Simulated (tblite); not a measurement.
**C₇H₇O₂ (charge −1): molecular dynamics (part 1 of 3)**

- system: C₇H₇O₂, charge −1, SMILES O=C([O-])C1=CCC=CC1
- method: GFN2-xTB Langevin dynamics, gas phase (tblite 0.8.0)

It belongs to a series of runs on one base structure; here: H on C replaced by COO-.

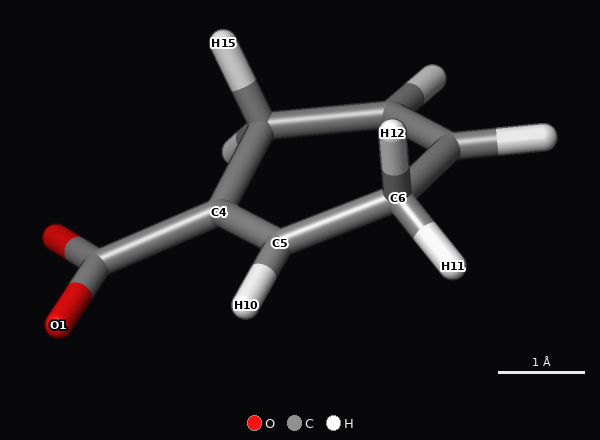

**Figure 1.** The structure as given in the input (stick view, seen at a tilt; atoms are numbered from 1 in the order of the input).

## Input file
```
{"job": {"kind": "md", "xc": "GFN2-xTB", "basis": "xTB", "temperature": 200, "steps": 2000, "every": 50}, "charge": -1, "multiplicity": 1}
O      2.707295    -1.622764     0.851601
C      2.406789    -0.465371     0.524973
O      3.127493     0.544252     0.472125
C      0.913708    -0.240280     0.128012
C     -0.001538    -1.180317     0.300010
C     -1.457050    -1.001654    -0.040356
C     -1.814810     0.450596    -0.134117
C     -0.906162     1.396449    -0.307901
C      0.553663     1.105703    -0.428449
H      0.294612    -2.137109     0.707822
H     -2.087320    -1.490808     0.714284
H     -1.679375    -1.496241    -0.999118
H     -2.868296     0.697215    -0.040501
H     -1.202957     2.439402    -0.359422
H      0.853477     1.145178    -1.484796
H      1.152873     1.864694     0.084421
```

The first line tells a small driver script what to run in tblite; the rest is the geometry in Å.

Machine: 1 CPU thread, shared host.

Command:
```bash
OMP_NUM_THREADS=1 python <driver script> task.json out
```

## Output
```
t/fs     T/K      E/eV
    0.0   162.6   -731.48402
   25.0    62.8   -731.33300
   50.0   104.3   -731.33301
   75.0   125.9   -731.31860
  100.0   132.2   -731.28393
  125.0   118.1   -731.21922
  150.0   157.1   -731.25903
  175.0   130.0   -731.17455
  200.0   193.0   -731.21842
  225.0   222.9   -731.19727
  250.0   184.7   -731.19091
  275.0   170.6   -731.15925
  300.0   256.0   -731.21165
  325.0   211.9   -731.11045
  350.0   235.7   -731.12184
  375.0   146.5   -731.10896
  400.0   222.4   -731.17398
  425.0   168.7   -731.11828
  450.0   218.6   -731.14703
  475.0   179.6   -731.11942
  500.0   159.8   -731.13422
  525.0   189.5   -731.13371
  550.0   188.5   -731.09111
  575.0   127.4   -731.15301
  600.0   202.2   -731.20767
  625.0   200.8   -731.13885
  650.0   128.2   -731.18656
  675.0   147.6   -731.16543
  700.0   163.4   -731.15133
  725.0   196.8   -731.13190
  750.0   207.1   -731.08707
  775.0   281.9   -731.10757
  800.0   211.8   -730.99107
  825.0   190.0   -730.97332
  850.0   199.3   -731.10963
  875.0   195.0   -731.15261
  900.0   158.1   -731.04939
  925.0   233.4   -731.14551
  950.0   274.5   -731.23503
  975.0   239.6   -731.19060
 1000.0   218.7   -731.15937
```

## Trajectory as extended XYZ (Å, eV, eV/Å), 41 frames, from step=0 to step=40
```
16
Properties=species:S:1:pos:R:3:forces:R:3 step=0 time_fs=0.0 energy=-731.48402 temperature=162.6
O     2.7073   -1.6228    0.8516   -0.0014   0.0040  -0.0086
C     2.4068   -0.4654    0.5250   -0.0018  -0.0034   0.0034
O     3.1275    0.5443    0.4721   -0.0065   0.0007   0.0048
C     0.9137   -0.2403    0.1280   -0.0066   0.0008  -0.0024
C    -0.0015   -1.1803    0.3000   -0.0005  -0.0038   0.0018
C    -1.4570   -1.0017   -0.0404    0.0021  -0.0020   0.0004
C    -1.8148    0.4506   -0.1341    0.0032  -0.0019   0.0039
C    -0.9062    1.3964   -0.3079   -0.0009   0.0037   0.0034
C     0.5537    1.1057   -0.4284   -0.0026   0.0054  -0.0041
H     0.2946   -2.1371    0.7078   -0.0012  -0.0038   0.0034
H    -2.0873   -1.4908    0.7143    0.0026   0.0025  -0.0052
H    -1.6794   -1.4962   -0.9991    0.0031  -0.0006   0.0057
H    -2.8683    0.6972   -0.0405    0.0057  -0.0008  -0.0022
H    -1.2030    2.4394   -0.3594    0.0018   0.0011  -0.0011
H     0.8535    1.1452   -1.4848    0.0008   0.0003   0.0006
H     1.1529    1.8647    0.0844    0.0023  -0.0022  -0.0038
16
Properties=species:S:1:pos:R:3:forces:R:3 step=1 time_fs=25.0 energy=-731.33300 temperature=62.8
O     2.7220   -1.6277    0.8519   -0.1862  -0.6592   0.1149
C     2.3896   -0.4891    0.5224    0.8018   1.0088  -0.0194
O     3.1420    0.5156    0.4476   -0.7897  -0.4151  -0.0499
C     0.8974   -0.2634    0.1456    0.3930   0.4945   0.0235
C    -0.0379   -1.1643    0.3139    0.0435  -1.1281  -0.1371
C    -1.4582   -1.0343   -0.1273   -0.6939  -0.2059   0.5526
C    -1.8342    0.4220   -0.1516    0.6047   0.2291  -0.4225
C    -0.9198    1.3864   -0.2886   -0.3245  -0.6031   0.2668
C     0.5456    1.0730   -0.4133   -0.4046   0.7586   1.3765
H     0.2435   -2.1325    0.6972    0.0457  -0.1675   0.1676
H    -2.1055   -1.5678    0.6167    0.1988   0.3209  -0.4011
H    -1.6210   -1.5843   -1.0859    0.0829   0.5692   0.2812
H    -2.8724    0.6846   -0.0361   -0.2809  -0.0675   0.0201
H    -1.2376    2.4292   -0.2465    0.2073  -0.1783  -0.0742
H     0.8143    1.0812   -1.4368    0.5032   0.2568  -1.1410
H     1.1472    1.8199    0.1525   -0.2012  -0.2133  -0.5581
16
Properties=species:S:1:pos:R:3:forces:R:3 step=2 time_fs=50.0 energy=-731.33301 temperature=104.3
O     2.6533   -1.6505    0.9267    0.0404   0.5854  -0.1883
C     2.3506   -0.4966    0.5572   -0.0368  -0.4015   0.2229
O     3.0489    0.5251    0.4644    0.3457  -0.1041   0.0829
C     0.8674   -0.2894    0.1683   -0.1753   0.1424  -0.2584
C    -0.0321   -1.2529    0.2969   -0.6055   0.7769  -0.1299
C    -1.4805   -1.0143   -0.1001   -0.2502  -0.6341   0.3722
C    -1.8658    0.4428   -0.1550   -0.2715  -0.9504  -0.1599
C    -0.9627    1.3845   -0.2872    1.0226  -0.1319  -0.1381
C     0.5169    1.0791   -0.4067   -0.5942  -0.2907   2.0302
H     0.2057   -2.2268    0.6938    0.1362   0.0615   0.0071
H    -2.1508   -1.5389    0.6374    0.3650   0.2498  -0.6854
H    -1.6067   -1.4894   -1.1013   -0.2880   0.2247   0.4437
H    -2.9348    0.6681   -0.1396    0.2358  -0.0761   0.1102
H    -1.2735    2.4004   -0.3800   -0.0019   0.6848   0.0614
H     0.7720    1.0855   -1.4282    0.5097   0.1257  -1.3153
H     1.1557    1.8097    0.1411   -0.4320  -0.2625  -0.4552
16
Properties=species:S:1:pos:R:3:forces:R:3 step=3 time_fs=75.0 energy=-731.31860 temperature=125.9
O     2.6080   -1.5796    1.0116   -0.0731  -0.6918   0.1402
C     2.2753   -0.4732    0.5822    0.2110   0.0817   0.1186
O     2.9887    0.5297    0.4581    0.3254   0.5265  -0.1062
C     0.8038   -0.2751    0.1705   -0.2546  -0.4929   0.0399
C    -0.1093   -1.2283    0.2960   -0.2208  -0.3462   0.2633
C    -1.5911   -1.0430   -0.0585    1.2618  -0.9210  -0.0155
C    -1.8762    0.3847   -0.1935   -0.8618   1.3701   0.1398
C    -0.9636    1.3407   -0.3107   -0.8418   0.4712   0.5926
C     0.4855    1.0805   -0.3624    0.0221  -0.0266  -0.3687
H     0.1912   -2.2110    0.6959   -0.1968   0.5840  -0.2294
H    -2.2273   -1.5156    0.7175    0.1514   0.1167  -0.4838
H    -1.7410   -1.5245   -1.0390   -0.2840  -0.2554   0.2361
H    -2.9383    0.6756   -0.1636    0.3182  -0.1335   0.0363
H    -1.2839    2.3916   -0.2642    0.1038  -0.3647  -0.2895
H     0.7498    1.0980   -1.4404    0.4158   0.2279   0.4262
H     1.0671    1.8203    0.2125   -0.0765  -0.1462  -0.4998
16
Properties=species:S:1:pos:R:3:forces:R:3 step=4 time_fs=100.0 energy=-731.28393 temperature=132.2
O     2.5794   -1.5625    1.0882    0.0645   0.1127  -0.0956
C     2.2848   -0.4600    0.6163   -0.5587   0.3424  -0.1301
O     2.9724    0.5600    0.4339   -0.1279  -0.4835   0.1076
C     0.7431   -0.2870    0.1896    1.2489   0.5742   0.1638
C    -0.1662   -1.1928    0.3910   -1.5283   0.0936  -0.3248
C    -1.6235   -1.0325   -0.0323    0.7337  -0.3875  -0.1294
C    -1.9715    0.4022   -0.2151   -0.5316   0.5013   0.2560
C    -1.0814    1.3806   -0.3138    0.4862  -0.5600  -0.0218
C     0.3867    1.0532   -0.3237    0.1751   0.4168  -1.4933
H     0.0932   -2.1037    0.8192    0.3519  -1.4651   0.6248
H    -2.3042   -1.5260    0.6771    0.0847   0.1712  -0.0065
H    -1.7163   -1.5849   -0.9819   -0.2117   0.0995  -0.0324
H    -3.0411    0.6221   -0.1715    0.1172   0.0606  -0.0853
H    -1.3521    2.4333   -0.3856   -0.0508  -0.2694  -0.0184
H     0.8124    1.1590   -1.3816   -0.4972   0.0006   1.0236
H     0.9576    1.7222    0.2925    0.2441   0.7928   0.1616
16
Properties=species:S:1:pos:R:3:forces:R:3 step=5 time_fs=125.0 energy=-731.21922 temperature=118.1
O     2.5524   -1.5427    1.1031   -0.2935  -0.4661  -0.0417
C     2.2153   -0.4436    0.6436   -0.0877  -0.3082   0.5341
O     2.9412    0.5367    0.4840    0.3186   0.9326  -0.3646
C     0.7134   -0.2602    0.2818   -0.2362  -0.1948  -0.1308
C    -0.1815   -1.2259    0.4625    0.8181  -0.1705   0.0958
C    -1.5835   -1.0594   -0.0154   -0.7553  -0.3074   0.1399
C    -2.0731    0.3796   -0.1518    1.3696  -1.0398  -0.6716
C    -1.1763    1.3291   -0.3740    0.2360   0.0259  -0.0512
C     0.3136    1.0748   -0.3040   -0.3367  -0.8783  -1.3542
H     0.1202   -2.2089    0.9115   -0.3318   1.0748  -0.4968
H    -2.2410   -1.5679    0.6772   -0.4672  -0.2529   0.4799
H    -1.6979   -1.6554   -0.9504   -0.0232   0.6064   0.0111
H    -3.1370    0.4912   -0.2045   -0.3020   0.2724   0.0531
H    -1.4763    2.3555   -0.6057    0.0734  -0.1954   0.2510
H     0.7895    1.1815   -1.3312   -0.5520  -0.1587   0.8396
H     0.7809    1.8114    0.2889    0.5699   1.0600   0.7064
16
Properties=species:S:1:pos:R:3:forces:R:3 step=6 time_fs=150.0 energy=-731.25903 temperature=157.1
O     2.4965   -1.5594    1.0279    0.7056  -0.5737   0.3948
C     2.2140   -0.4041    0.7400   -0.9806   0.7213  -0.5560
O     2.9043    0.6165    0.5713   -0.2780  -0.6015   0.2512
C     0.6519   -0.2217    0.4107   -0.2529  -0.0820  -0.6583
C    -0.2397   -1.2319    0.4364    1.5893   0.6550   0.6428
C    -1.6596   -1.1816   -0.0132   -0.0176   0.1190  -0.5346
C    -2.0571    0.2449   -0.2225    0.6696   0.1789  -0.3001
C    -1.1645    1.2307   -0.3555   -0.5790  -0.1313   0.1873
C     0.3233    1.0975   -0.2720   -0.5080  -0.9350  -0.2338
H     0.1136   -2.1557    0.8906   -0.1445   0.0424  -0.0989
H    -2.3480   -1.6249    0.7059   -0.0144  -0.2068   0.3071
H    -1.7729   -1.7930   -0.9396    0.0153   0.3600   0.2020
H    -3.1229    0.4403   -0.2556    0.0056   0.1300  -0.0223
H    -1.5788    2.2234   -0.4450    0.1064   0.3858  -0.1264
H     0.7929    1.0982   -1.2682   -0.2550  -0.2826  -0.1047
H     0.8130    1.9442    0.1848   -0.0617   0.2205   0.6498
16
Properties=species:S:1:pos:R:3:forces:R:3 step=7 time_fs=175.0 energy=-731.17455 temperature=130.0
O     2.5359   -1.5513    1.0002    0.1642  -1.2454   0.5047
C     2.1538   -0.4091    0.7725   -0.2555  -0.2077  -0.6837
O     2.8317    0.6074    0.7122    0.5842   1.4463   0.1361
C     0.6745   -0.2749    0.3563   -0.0411   1.2495  -0.0481
C    -0.1804   -1.2586    0.4773   -0.6738   0.2106  -0.2879
C    -1.5777   -1.1694   -0.0227   -0.6151  -0.5143  -1.0325
C    -2.0364    0.2224   -0.2932   -0.9576  -0.2320   0.4707
C    -1.2112    1.2465   -0.2827   -1.3215  -0.4401  -0.1649
C     0.2068    1.0420   -0.2160    2.6051   1.1068   0.1934
H     0.1076   -2.1810    0.8895    0.4016  -0.9521   0.4417
H    -2.2799   -1.6969    0.6305   -0.0645   0.0719   0.2124
H    -1.6627   -1.7015   -1.0021    0.1628  -0.0752   0.2855
H    -3.1182    0.3451   -0.4384    0.3372   0.0260   0.1298
H    -1.5980    2.2246   -0.4360   -0.1168   0.8019  -0.1237
H     0.6190    1.1995   -1.2185    0.0822  -0.5390  -0.5024
H     0.7249    1.9169    0.2608   -0.2914  -0.7072   0.4691
16
Properties=species:S:1:pos:R:3:forces:R:3 step=8 time_fs=200.0 energy=-731.21842 temperature=193.0
O     2.5045   -1.6138    0.9979    0.2115   0.6473  -0.1934
C     2.1667   -0.4388    0.7557   -1.0953  -1.0351   0.3147
O     2.7503    0.6307    0.8676    1.1484   0.7313   0.1228
C     0.6813   -0.2656    0.3018   -1.1119  -1.0699   0.3475
C    -0.2152   -1.2361    0.5189    0.7659  -0.9560  -0.4397
C    -1.6271   -1.2730   -0.0361    0.0067   1.5951   0.0108
C    -2.0881    0.1999   -0.2842    0.1057  -1.6295   0.4956
C    -1.2238    1.1916   -0.3418   -0.2934   0.9143  -0.2842
C     0.2433    1.0575   -0.2198    0.5083   0.5100   1.1774
H     0.1728   -2.2027    0.9399   -0.4397   0.9713  -0.3517
H    -2.3052   -1.8265    0.6370    0.0855   0.3647  -0.1774
H    -1.6517   -1.7775   -1.0169    0.0998  -0.0566   0.2087
H    -3.1586    0.3595   -0.3808    0.0946  -0.0177  -0.0102
H    -1.5755    2.2264   -0.5273    0.0655  -0.5630   0.1183
H     0.7435    1.2644   -1.1372    0.3029   0.0766  -1.1154
H     0.6787    1.8450    0.4574   -0.4546  -0.4829  -0.2239
16
Properties=species:S:1:pos:R:3:forces:R:3 step=9 time_fs=225.0 energy=-731.19727 temperature=222.9
O     2.5108   -1.5781    0.9904    0.2295  -1.1445   0.1681
C     2.1254   -0.4256    0.8500   -0.7276  -0.1433  -0.4546
O     2.7528    0.6111    1.0478   -0.1030   0.9388   0.0211
C     0.6268   -0.2963    0.3034   -0.2683  -1.0100   0.6220
C    -0.2563   -1.3010    0.4637    1.9915   0.1579  -0.0162
C    -1.6551   -1.2896    0.0324   -1.3034   0.8965  -0.4826
C    -2.1062    0.1498   -0.2666    1.2181  -1.0664   0.4100
C    -1.2437    1.1437   -0.4555   -0.1313   0.5311   0.4768
C     0.2620    1.0439   -0.2602   -0.8668  -0.5492   0.8737
H     0.0608   -2.2712    0.8736    0.2137   0.5929  -0.0388
H    -2.2925   -1.7554    0.8255    0.1513   0.3508  -0.5061
H    -1.8288   -1.8653   -0.9064    0.1566  -0.0060   0.4015
H    -3.1678    0.2259   -0.2810   -0.5886   0.5248  -0.2614
H    -1.6699    2.1496   -0.6199    0.3731  -0.3668  -0.0691
H     0.8235    1.1782   -1.1637    0.1403   0.2495  -0.7034
H     0.6755    1.7619    0.4799   -0.4851   0.0439  -0.4412
16
Properties=species:S:1:pos:R:3:forces:R:3 step=10 time_fs=250.0 energy=-731.19091 temperature=184.7
O     2.5282   -1.5783    1.0282   -0.0190  -1.3875   0.1003
C     2.0618   -0.4601    0.9181   -0.1214   1.9385  -0.3741
O     2.6388    0.6292    1.1079   -0.2259  -0.0085   0.0646
C     0.5678   -0.3067    0.4146    1.1137   0.5428  -0.2975
C    -0.2669   -1.2986    0.4637   -1.4310  -0.2703  -0.1151
C    -1.7050   -1.1877    0.0698   -0.7737  -0.5963   0.7391
C    -2.1577    0.1338   -0.3689    0.4820   1.3114  -0.2185
C    -1.2827    1.1289   -0.4800   -1.9863   0.1438  -0.0840
C     0.1434    0.9671   -0.2694    1.2626  -0.1764   0.6888
H    -0.0396   -2.2304    0.8876    0.5726  -1.0336   0.5369
H    -2.3317   -1.4612    0.9473    0.1278  -0.1342  -0.1021
H    -1.9844   -1.8768   -0.7044    0.0371  -0.8823  -0.5560
H    -3.2155    0.2425   -0.5913    0.0567   0.1240   0.1153
H    -1.6391    2.1349   -0.7251    0.1400  -0.2001  -0.1191
H     0.6237    0.9624   -1.2430    0.4250   0.2989  -0.2801
H     0.5255    1.7879    0.3313    0.3396   0.3296  -0.0985
16
Properties=species:S:1:pos:R:3:forces:R:3 step=11 time_fs=275.0 energy=-731.15925 temperature=170.6
O     2.4730   -1.6079    1.0920   -0.1336   1.2101  -0.1344
C     2.0711   -0.4294    0.9577   -1.3238  -2.1754  -0.1327
O     2.5911    0.6462    1.1836    0.5849   0.8308   0.1259
C     0.5337   -0.3379    0.4243   -0.1844   0.2671   0.1351
C    -0.3581   -1.3131    0.5774   -0.9670   0.0770  -0.5372
C    -1.8532   -1.2690    0.0694    1.5527   1.9315   0.6907
C    -2.1596    0.1433   -0.4119   -0.6085  -0.3055   0.3601
C    -1.2806    1.1247   -0.5189    0.1270  -0.0333  -0.4592
C     0.1845    0.9868   -0.2635   -0.0181  -1.9128  -0.5710
H    -0.0758   -2.2443    1.0604    0.0066   0.1674  -0.0775
H    -2.5596   -1.5401    0.8442   -0.0448  -0.0643   0.5480
H    -2.0600   -1.9231   -0.7421    0.2372  -0.8261  -0.8524
H    -3.2259    0.3680   -0.6253    0.5900  -0.3064   0.0150
H    -1.6084    2.0482   -0.9964    0.0732   0.1269   0.3545
H     0.7030    0.8899   -1.2437   -0.1176   0.4893   0.2919
H     0.6111    1.7950    0.2921    0.2261   0.5237   0.2430
16
Properties=species:S:1:pos:R:3:forces:R:3 step=12 time_fs=300.0 energy=-731.21165 temperature=256.0
O     2.3371   -1.6009    1.1176    0.1417  -0.8593   0.1813
C     1.8976   -0.4537    0.9965    0.9046  -0.0431   0.0860
O     2.5135    0.6019    1.2019    0.1327   0.6836   0.1884
C     0.4953   -0.3252    0.4718   -1.0899  -0.5948  -0.0856
C    -0.4216   -1.2592    0.6663    0.5561  -1.1627  -0.1286
C    -1.7964   -1.2544    0.0516    0.4464   1.3389  -0.0292
C    -2.1812    0.1626   -0.3743   -0.2028  -1.5530   0.2973
C    -1.2998    1.1247   -0.4689    1.0596   0.6525  -0.0483
C     0.1939    0.9484   -0.2106   -0.6743  -0.0617  -1.3031
H    -0.0913   -2.2090    1.1495   -0.4249   0.8143  -0.2348
H    -2.5003   -1.5873    0.7895   -0.6266  -0.4182   0.3082
H    -1.8113   -1.9098   -0.8138   -0.1341  -0.2758  -0.1810
H    -3.2392    0.3183   -0.5830    0.1430   0.0426   0.0619
H    -1.6866    2.1026   -0.7325    0.3806   0.2544  -0.0744
H     0.7970    0.9745   -1.1817   -0.7662   0.2286   0.9922
H     0.5972    1.6683    0.4759    0.1540   0.9537  -0.0305
```

Timing: the tblite run behind this (16 atoms in its input) needed 26 s of wall time on one thread of AMD EPYC, with a peak memory of 0.18 GiB. The machine was shared with other jobs.
